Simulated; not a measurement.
**λ, α²F and ρ(T) of Re2W in the C11b ordering**

Wanted: the electron–phonon coupling λ, α²F(ω) and the phonon-limited resistivity of Re2W in the C11b ordering, on meshes from cheap to dear.

Method: DFT PBEsol, scalar-relativistic, plane waves, PAW.

The structure was built from a prototype and need not be the compound's stable phase.

**1. Starting point**

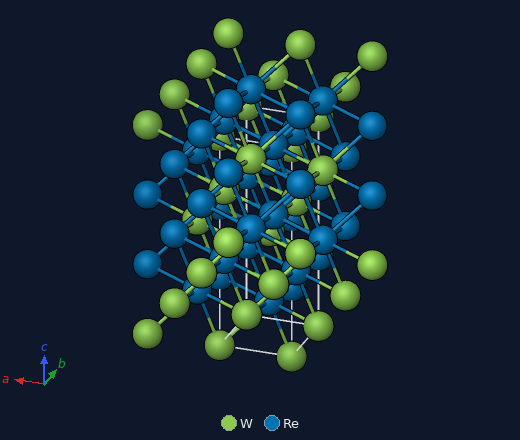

Start, viewed from a free direction; tungsten green, rhenium blue. 2×3×1 cells are drawn. This picture shows the conventional cell, with its axes. Some periodic images of atoms are drawn too.

As a file:

```cif
data_structure
_symmetry_space_group_name_H-M 'I4/mmm'
_symmetry_Int_Tables_number 139
_cell_length_a 3.1114
_cell_length_b 3.1114
_cell_length_c 9.3343
_cell_angle_alpha 90.000
_cell_angle_beta 90.000
_cell_angle_gamma 90.000
_cell_volume 90.37
loop_
_atom_site_label
_atom_site_type_symbol
_atom_site_symmetry_multiplicity
_atom_site_Wyckoff_symbol
_atom_site_fract_x
_atom_site_fract_y
_atom_site_fract_z
_atom_site_occupancy
W1 W 2 a 0.00000 0.00000 0.00000 1
Re1 Re 4 e 0.00000 0.00000 0.33333 1
```

**2. Rough relaxation**

The start is far from rest, so a relaxation with loose thresholds does the first part.

input.yaml

```yaml
crystal:
  lattice:
    - [3.11144, 0.0, 0.0]
    - [0.0, 3.11144, 0.0]
    - [1.55572, 1.55572, 4.66715]
  atoms:
    - { symbol: W, position: [0.0, 0.0, 0.0] }
    - { symbol: Re, position: [0.66666667, 0.66666667, 0.66666667] }
    - { symbol: Re, position: [0.33333333, 0.33333333, 0.33333333] }
kpoints:
  mp_grid: { grid: [6, 6, 6] }
hamiltonian:
  xc: pbesol
scf:
  occupations: { method: gaussian, width: 0.1 }
output:
  forces: true
  stress: true
  eigenvalues: true
relax:
  adjacent_minimum: "off"
  f_tol: 0.05
  max_steps: 80
  cell: { stress_tol: 0.5 }
```

Started as:

```console
> dft run input.yaml --threads 4 --pin off --max-ram 8192MiB --backend cpu --events-out ev --progress --plain --runs-dir out
```

Numbers of over 12 decimals in the logs are rounded to 6 here.

The program printed:

```text
The last accepted step is kept in <dir> (removed where the run ends without a failure and the disk answers)
Engine: dft, aarch64-unknown-linux-gnu
Pseudopotentials: kind: paw
Pseudopotential: W, paw, valence charge 14, recommended cutoff 420 eV (normal), W.paw
Pseudopotential: Re, paw, valence charge 15, recommended cutoff 420 eV (normal), Re.paw
Functional definition: PBEsol
  exchange = pbesol_x
  correlation = pbesol_c
Crystal: 3 atoms, lattice volume = 45.183 Å³
Basis set: ecut = 420 eV, 891 PW (Γ), exchange–correlation on 48×48×72 points (8 copies of the dense FFT grid, shifted against one another)
Bands: 27, of which v1, the nominal top of the filled ones, is band 22 counted from 1 (21 counted from 0)
Symmetry: 16 space group operations
Space group: I4/mmm (ITA 139), of the structure as read, at distance tolerance 3.6e-5 Å
k-points: 30 of 216
Non-local potential: W, projectors of the file, l = 0: 3, l = 1: 2, l = 2: 2, l = 3: 1
Non-local potential: Re, projectors of the file, l = 0: 3, l = 1: 2, l = 2: 2, l = 3: 1
PAW form: soft (Blöchl's): semilocal exchange-correlation on the pseudo side does not see the compensation charge
PAW frozen core: W, regenerated for the run's functional, and the local potential with it (the file was generated under x = pbe(κ = 0.804, μ = 0.219515), c = pbe(β = 0.066725))
PAW frozen core: Re, regenerated for the run's functional, and the local potential with it (the file was generated under x = pbe(κ = 0.804, μ = 0.219515), c = pbe(β = 0.066725))
PAW one-centre angular grid: W, 590 points (default); XC on 64 Gauss nodes
PAW one-centre angular grid: Re, 590 points (default); XC on 64 Gauss nodes
Initial density: superposition of atomic densities (neutral atoms: chi_scale 0, normalization atom), corrected by the library's trained network
Initial wavefunctions: pseudopotential atomic-orbital guess
Functional: x = pbesol(κ = 0.804, μ = 0.123457), c = pbesol(β = 0.046)
SCF iter   1: F=—  HF=-31730.530043 eV  |F-HF|=—  |Δ(HF+E_count)|=         —  Δρ=5.97e-3  dr2=1.79e-2  ethr=1.77e-3  ⟨swp⟩=5.1  Hψ=3097  notcnv=0
preconditioner: auto → Kerker (q_TF=auto, 2.716 Å⁻¹)  [metal: Δε(μ)=0.090 eV  Ē_g=5.488 eV  σ=0.100 eV  W_gap=0.44  n_scr=12 (ndim 8)  ℏωp=24.7 eV  f_vac=0.000  D(μ)=1.65/eV (n_scr^D=10)]
SCF iter   2: F=—  HF=-31730.529160 eV  |F-HF|=—  |Δ(HF+E_count)|=   8.82e-4  Δρ=3.27e-3  dr2=5.24e-3  ethr=4.06e-5  ⟨swp⟩=1.6  Hψ=1104  notcnv=0
SCF iter   3: F=—  HF=-31730.528589 eV  |F-HF|=—  |Δ(HF+E_count)|=   5.71e-4  Δρ=3.28e-4  dr2=5.12e-5  ethr=1.19e-5  ⟨swp⟩=2.0  Hψ=1022  notcnv=0
SCF iter   4: F=—  HF=-31730.528572 eV  |F-HF|=—  |Δ(HF+E_count)|=   1.75e-5  Δρ=5.87e-5  dr2=2.75e-6  ethr=1.16e-7  ⟨swp⟩=2.0  Hψ=1095  notcnv=0
iter 5 did not close the SCF: its close was put off for the readings that it lacked (scf_convergence_deferred on its scf_iter line)
SCF iter   5: F=-31730.528571 eV  HF=-31730.528571 eV  |F-HF|=3.98e-8  |Δ(HF+E_count)|=   6.28e-7  Δρ=1.44e-5  dr2=7.50e-8  ethr=6.26e-9  ⟨swp⟩=2.0  Hψ=1088  notcnv=0
SCF iter   6: F=-31730.528571 eV  HF=-31730.528571 eV  |F-HF|=1.70e-9  |Δ(HF+E_count)|=   1.82e-8  Δρ=2.44e-6  dr2=3.00e-9  ethr=1.71e-10  ⟨swp⟩=3.8  Hψ=2898  notcnv=0
SCF 1 converged in 6 iterations: F = -31730.528571 eV  dr2 = 3.00e-9
  greatest PAW one-centre occupation: 1.000 electrons in one spin orbital (limit 2), on the W atom at site 0 (counted from 0), in its partial waves of l = 0
relax step   1: F+E_penalty+E_count = -31730.52857102 eV  Δ(F+E_penalty+E_count) = +0.000e0 eV  max|allowed force component| = 6.267e-1 eV/Å  Δτ_max = 0.0000 Å  P = -1.668 GPa  Ω = 45.183 Å³  (6 SCF iters, dr2 threshold 1.00e-7 eV, accepted)
Crystal: 3 atoms, lattice volume = 44.409 Å³
Basis set: ecut = 420 eV, 867 PW (Γ), exchange–correlation on 48×48×72 points (8 copies of the dense FFT grid, shifted against one another)
Initial density: handed on by an earlier stage of this run
Initial wavefunctions: those handed on with the density
iter 1 solved again at ethr=1.55e-4 eV; its pass at ethr=3.10e-3 eV (dr2=6.80e-2 eV) is discarded
SCF iter   1: F=—  HF=-31730.524247 eV  |F-HF|=—  |Δ(HF+E_count)|=         —  Δρ=1.07e-2  dr2=6.85e-2  ethr=1.55e-4  ⟨swp⟩=1.0  Hψ=4204  notcnv=0
preconditioner: auto → Kerker (q_TF=auto, 2.724 Å⁻¹)  [metal: Δε(μ)=0.046 eV  Ē_g=5.604 eV  σ=0.100 eV  W_gap=0.26  n_scr=10 (ndim 8)  ℏωp=24.9 eV  f_vac=0.000  D(μ)=1.39/eV (n_scr^D=10)]
SCF iter   2: F=—  HF=-31730.515410 eV  |F-HF|=—  |Δ(HF+E_count)|=   8.84e-3  Δρ=6.15e-3  dr2=2.78e-2  ethr=1.55e-4  ⟨swp⟩=1.0  Hψ=811  notcnv=0
SCF iter   3: F=—  HF=-31730.508915 eV  |F-HF|=—  |Δ(HF+E_count)|=   6.50e-3  Δρ=8.45e-4  dr2=3.87e-4  ethr=6.33e-5  ⟨swp⟩=2.0  Hψ=1103  notcnv=0
SCF iter   4: F=—  HF=-31730.508789 eV  |F-HF|=—  |Δ(HF+E_count)|=   1.26e-4  Δρ=1.30e-4  dr2=5.93e-6  ethr=8.80e-7  ⟨swp⟩=2.0  Hψ=1116  notcnv=0
SCF iter   5: F=—  HF=-31730.508786 eV  |F-HF|=—  |Δ(HF+E_count)|=   2.12e-6  Δρ=2.51e-5  dr2=1.98e-7  ethr=1.35e-8  ⟨swp⟩=2.0  Hψ=1107  notcnv=0
SCF iter   6: F=-31730.508786 eV  HF=-31730.508786 eV  |F-HF|=1.36e-9  |Δ(HF+E_count)|=   4.21e-8  Δρ=3.65e-6  dr2=4.13e-9  ethr=4.49e-10  ⟨swp⟩=2.6  Hψ=2799  notcnv=0
SCF 2 converged in 6 iterations: F = -31730.508786 eV  dr2 = 4.13e-9
relax step   2: F+E_penalty+E_count = -31730.50878641 eV  Δ(F+E_penalty+E_count) = +1.978e-2 eV  max|allowed force component| = 6.999e-1 eV/Å  Δτ_max = 0.0548 Å  P = +5.840 GPa  Ω = 44.409 Å³  energy of the carried Pulay correction = +5.933e-4 eV  (6 SCF iters, dr2 threshold 3.00e-7 eV, rejected (line search))
Crystal: 3 atoms, lattice volume = 45.127 Å³
iter 1 solved again at ethr=5.09e-5 eV; its pass at ethr=3.10e-3 eV (dr2=2.24e-2 eV) is discarded
SCF iter   1: F=—  HF=-31730.557878 eV  |F-HF|=—  |Δ(HF+E_count)|=         —  Δρ=5.79e-3  dr2=2.27e-2  ethr=5.09e-5  ⟨swp⟩=1.1  Hψ=4098  notcnv=0
preconditioner: auto → Kerker (q_TF=auto, 2.717 Å⁻¹)  [metal: Δε(μ)=0.098 eV  Ē_g=5.504 eV  σ=0.100 eV  W_gap=0.45  n_scr=12 (ndim 8)  ℏωp=24.7 eV  f_vac=0.000  D(μ)=1.30/eV (n_scr^D=10)]
SCF iter   2: F=—  HF=-31730.555020 eV  |F-HF|=—  |Δ(HF+E_count)|=   2.86e-3  Δρ=3.32e-3  dr2=8.80e-3  ethr=5.09e-5  ⟨swp⟩=1.0  Hψ=811  notcnv=0
SCF iter   3: F=—  HF=-31730.553030 eV  |F-HF|=—  |Δ(HF+E_count)|=   1.99e-3  Δρ=4.72e-4  dr2=1.48e-4  ethr=2.00e-5  ⟨swp⟩=2.0  Hψ=1094  notcnv=0
SCF iter   4: F=—  HF=-31730.552978 eV  |F-HF|=—  |Δ(HF+E_count)|=   5.19e-5  Δρ=6.74e-5  dr2=1.00e-6  ethr=3.36e-7  ⟨swp⟩=2.0  Hψ=1115  notcnv=0
SCF iter   5: F=—  HF=-31730.552983 eV  |F-HF|=—  |Δ(HF+E_count)|=   4.68e-6  Δρ=1.42e-5  dr2=7.02e-8  ethr=2.28e-9  ⟨swp⟩=2.5  Hψ=1391  notcnv=0
SCF iter   6: F=-31730.552983 eV  HF=-31730.552983 eV  |F-HF|=4.33e-10  |Δ(HF+E_count)|=   1.48e-8  Δρ=2.21e-6  dr2=1.39e-9  ethr=6.82e-12  ⟨swp⟩=3.3  Hψ=3275  notcnv=0
SCF 3 converged in 6 iterations: F = -31730.552983 eV  dr2 = 1.39e-9
relax step   3: F+E_penalty+E_count = -31730.55298273 eV  Δ(F+E_penalty+E_count) = -2.441e-2 eV  max|allowed force component| = 4.462e-2 eV/Å  Δτ_max = 0.0316 Å  P = -0.910 GPa  Ω = 45.127 Å³  energy of the carried Pulay correction = +4.221e-5 eV  (6 SCF iters, accepted)
[...]
relax step   4: F+E_penalty+E_count = -31730.55351177 eV  Δ(F+E_penalty+E_count) = -5.290e-4 eV  max|allowed force component| = 1.842e-2 eV/Å  Δτ_max = 0.0012 Å  P = +0.541 GPa  Ω = 44.949 Å³  energy of the carried Pulay correction = +1.780e-4 eV  (6 SCF iters, dr2 threshold 3.00e-7 eV, accepted)
[...]
relax step   5: F+E_penalty+E_count = -31730.55369094 eV  Δ(F+E_penalty+E_count) = -1.792e-4 eV  max|allowed force component| = 1.765e-3 eV/Å  Δτ_max = 0.0001 Å  P = +0.002 GPa  Ω = 45.016 Å³  energy of the carried Pulay correction = +1.274e-4 eV  (6 SCF iters, dr2 threshold 3.00e-7 eV, accepted)
Initial wavefunctions: pseudopotential atomic-orbital guess (no wavefunctions were taken with the density)
iter 1 solved again at ethr=6.07e-9 eV; its pass at ethr=3.10e-3 eV (dr2=2.67e-6 eV) is discarded
SCF iter   1: F=—  HF=-31730.553563 eV  |F-HF|=—  |Δ(HF+E_count)|=         —  Δρ=1.84e-5  dr2=1.88e-8  ethr=6.07e-9  ⟨swp⟩=4.2  Hψ=5629  notcnv=0
preconditioner: auto → Kerker (q_TF=auto, 2.718 Å⁻¹)  [metal: Δε(μ)=0.071 eV  Ē_g=5.518 eV  σ=0.100 eV  W_gap=0.35  n_scr=12 (ndim 8)  ℏωp=24.8 eV  f_vac=0.000  D(μ)=1.32/eV (n_scr^D=10)]
SCF iter   2: F=—  HF=-31730.553564 eV  |F-HF|=—  |Δ(HF+E_count)|=   1.36e-6  Δρ=9.63e-6  dr2=5.01e-9  ethr=4.27e-11  ⟨swp⟩=2.1  Hψ=1160  notcnv=0
iter 3 did not close the SCF: its close was put off for the readings that it lacked (scf_convergence_deferred on its scf_iter line)
SCF iter   3: F=-31730.553564 eV  HF=-31730.553564 eV  |F-HF|=7.28e-12  |Δ(HF+E_count)|=   1.83e-9  Δρ=4.41e-7  dr2=3.08e-11  ethr=1.14e-11  ⟨swp⟩=2.5  Hψ=1403  notcnv=0
iter 4 did not close the SCF: its close was put off for the readings that it lacked (scf_convergence_deferred on its scf_iter line)
SCF iter   4: F=-31730.553564 eV  HF=-31730.553564 eV  |F-HF|=7.28e-12  |Δ(HF+E_count)|=  7.28e-12  Δρ=8.33e-8  dr2=1.18e-12  ethr=1.00e-12  ⟨swp⟩=1.0  Hψ=810  notcnv=0
iter 5 did not close the SCF: its close was put off for the readings that it lacked (scf_convergence_deferred on its scf_iter line)
SCF iter   5: F=-31730.553564 eV  HF=-31730.553564 eV  |F-HF|=7.28e-12  |Δ(HF+E_count)|=  7.28e-12  Δρ=1.39e-8  dr2=7.83e-14  ethr=1.00e-12  ⟨swp⟩=1.0  Hψ=810  notcnv=0
iter 6 did not close the SCF: its close was put off for the readings that it lacked (scf_convergence_deferred on its scf_iter line)
SCF iter   6: F=-31730.553564 eV  HF=-31730.553564 eV  |F-HF|=1.09e-11  |Δ(HF+E_count)|=  1.09e-11  Δρ=2.94e-9  dr2=3.60e-15  ethr=1.00e-12  ⟨swp⟩=1.0  Hψ=810  notcnv=0
SCF iter   7: F=-31730.553564 eV  HF=-31730.553564 eV  |F-HF|=3.64e-12  |Δ(HF+E_count)|=  1.09e-11  Δρ=9.23e-10  dr2=3.39e-16  ethr=1.00e-12  ⟨swp⟩=1.0  Hψ=1740  notcnv=0
SCF 6 converged in 7 iterations: F = -31730.553564 eV  dr2 = 3.39e-16
relax step   6: F+E_penalty+E_count = -31730.55356450 eV  Δ(F+E_penalty+E_count) = +1.264e-4 eV  max|allowed force component| = 1.738e-3 eV/Å  Δτ_max = 0.0000 Å  P = +0.001 GPa  Ω = 45.016 Å³  stress off target by 1.20e-2 GPa  SCF on the basis re-selected at this cell (its energy is not comparable with the rows above)  (7 SCF iters)
basis re-selected at this cell: Δ(F+E_penalty+E_count) = +1.264e-4 eV, ΔP = -0.000 GPa vs the last step (what re-selecting the basis moved, of the pressure what is left beyond the Pulay correction that the steps carried, after the strain that the cell walked since its last selection, with what the two solves' SCF thresholds leave and, on support functions, any second-order correction that the steps lacked; it is no m [...]
SCF converged after 7 iterations
Free energy (F): -31730.553564 eV
Harris-Foulkes:  -31730.553564 eV  (|F-HF|=3.64e-12)
Internal energy: -31730.546978 eV  (E = F + TS)
E sigma→0 (E₀):  -31730.550271 eV
Entropy (-TS):   -0.006587 eV (-2.196 meV/atom)
Fermi energy:    24.145228 eV
--- Per-component energies (eV) ---
  E_band       = -226.960628
  E_kinetic    = 1534.174460
  E_local      = -2119.886685  (includes V_loc(G=0)·N_el)
  E_nonlocal   = 105.176886
  E_hartree    = 759.675252
  E_xc         = -1068.259190
  E_vxc        = -847.433639  (∫ρ·V_xc dr)
  E_paw        = -25498.092576  (= ΣΔE_a)
  E_vpaw       = -418.341930  (= ΣTr[D̂ρ^β])
  E_aug_tail   = -0.000223  (compensation charges beyond the density's cutoff)
  E_ewald      = -5444.023217
  E_core_change = 0.688315  (= ΣΔE_core)
  E_smearing   = -0.006587  (= −TS)
  E_closure    = -0.000000  (closes the sum)
  Σ components = -31730.553564   (vs F -31730.553564, Δ=0.00e0)
--- Forces (eV/Å), atoms counted from 1 ---
  atom   1  W     -0.00000000     0.00000000     0.00000000
  atom   2  Re     0.00000000     0.00000000    -0.00173837
  atom   3  Re     0.00000000     0.00000000     0.00173837
  max |Σ_I F_I| component: 3.16e-30 eV/Å
--- Stress (GPa, compression-positive) ---
        0.008224       0.000000       0.000000
        0.000000       0.008224       0.000000
        0.000000       0.000000      -0.012009
  P = ⅓ Tr σ = 0.0015 GPa (0.015 kbar)
--- Band table (eV; the first three rows and the last of 30) ---
  k-point 0: bands = [... 18 lower, 21.8462, 21.8462, 23.7970, 23.7970, 24.4774, 24.4774, 25.1226, 25.4643, ... 1 higher]
  k-point 1: bands = [... 18 lower, 21.7962, 21.9305, 23.0503, 23.0503, 24.8630, 25.0327, 25.2566, 25.6016, ... 1 higher]
  k-point 2: bands = [... 18 lower, 21.6942, 22.3385, 22.4491, 22.4491, 23.8872, 23.9598, 25.6363, 26.9905, ... 1 higher]
  k-point 29: bands = [... 18 lower, 20.6501, 22.6198, 23.7485, 25.1161, 25.5263, 25.7354, 25.8287, 26.6409, ... 1 higher]
--- Relaxed structure (5 steps of the walk, 4 accepted, 1 SCFs on fresh bases) ---
  F+E_penalty+E_count = -31730.55356450 eV   max|allowed force component| = 1.738e-3 eV/Å   (the final SCF, on the basis selected at the relaxed cell)
  cell:  # Å, volume = 45.0157 Å³
    - [3.113446, 0, 0.0]
    - [0, 3.113446, 0.0]
    - [1.556723, 1.556723, 4.643887]
  atoms:
    - { symbol: W, position: [0, 0, 0] }
    - { symbol: Re, position: [0.663166, 0.663166, 0.673668] }
    - { symbol: Re, position: [0.336834, 0.336834, 0.326332] }
```

Elapsed: 3.8 s, on 4 threads of Arm Neoverse V2, shared host; peak memory 0.35 GiB; 13 s of CPU time.

The steps of the relaxation:

| step | energy less that of the first step (eV) | largest force component (eV/Å) | pressure (GPa) | volume (Å³) |
| --- | --- | --- | --- | --- |
| 1 | 0.0000 | 0.6267 | -1.67 | 45.18 |
| 2 | 0.0198 | 0.6999 | 5.84 | 44.41 |
| 3 | -0.0244 | 0.0446 | -0.91 | 45.13 |
| 4 | -0.0249 | 0.0184 | 0.54 | 44.95 |
| 5 | -0.0251 | 0.0018 | 0.00 | 45.02 |
| 6* | -0.0250 | 0.0017 | 0.00 | 45.02 |

Relaxation steps marked * repeat the geometry before them on a plane-wave basis chosen anew for their cell, so energy and pressure can jump there. Relaxation step 2 was tried and not accepted.

Forces are held to the 16 operations that the run works with; a distortion that breaks them can't arise in this run.

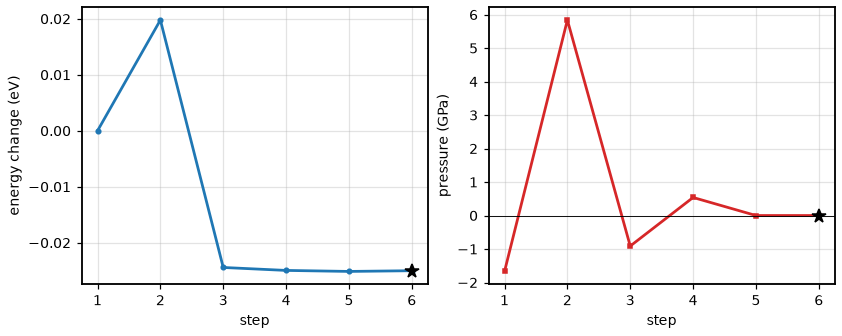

Energy and pressure along the relaxation. Stars mark steps on a basis chosen anew.

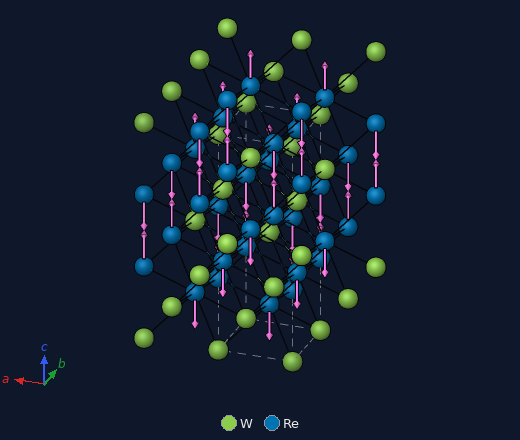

Displacements in the relaxation, exaggerated, measured against the changing cell; the longest in the cell stands for 0.03 Å. 2×3×1 conventional cells are drawn. Some periodic images of atoms are drawn too.

| conventional cell, symmetrised | before | after | change |
| --- | --- | --- | --- |
| a (Å) | 3.111 | 3.113 | +0.1 % |
| b (Å) | 3.111 | 3.113 | +0.1 % |
| c (Å) | 9.334 | 9.288 | -0.5 % |
| volume (Å³/atom) | 15.06 | 15.01 | -0.4 % |

The atoms that moved most (Å, as changes of fractional coordinates times the final cell):

| atom | dx | dy | dz | length |
| --- | --- | --- | --- | --- |
| Re2 | 0.000 | 0.000 | 0.033 | 0.033 |
| Re3 | 0.000 | 0.000 | -0.033 | 0.033 |

The relaxed structure:

```xyz
3
Lattice="3.1134 0.0000 0.0000 0.0000 3.1134 0.0000 1.5567 1.5567 4.6439" Properties=species:S:1:pos:R:3 pbc="T T T"
W     0.0000    0.0000    0.0000
Re    3.1134    3.1134    3.1284
Re    1.5567    1.5567    1.5154
```

Numbers from this step:

```
pressure          : 0.001480 GPa
volume per atom   : 15.01 Å³
metallic on mesh  : yes
gap on the k-mesh : 0 eV
```

The largest force is now 0.0017 eV/Å and the largest stress component 0.012 GPa.

[end of part 1 of 4]

[Logs are printed without paths, hosts, clocks, repeated set-up lines and the standing remarks that a program may print on its own settings, such as how far it seeks lower states.]

[Hosts, paths, dates, database ids (printed as entryN), source tags and the programs' standing remarks are cut or masked in the printed files.]
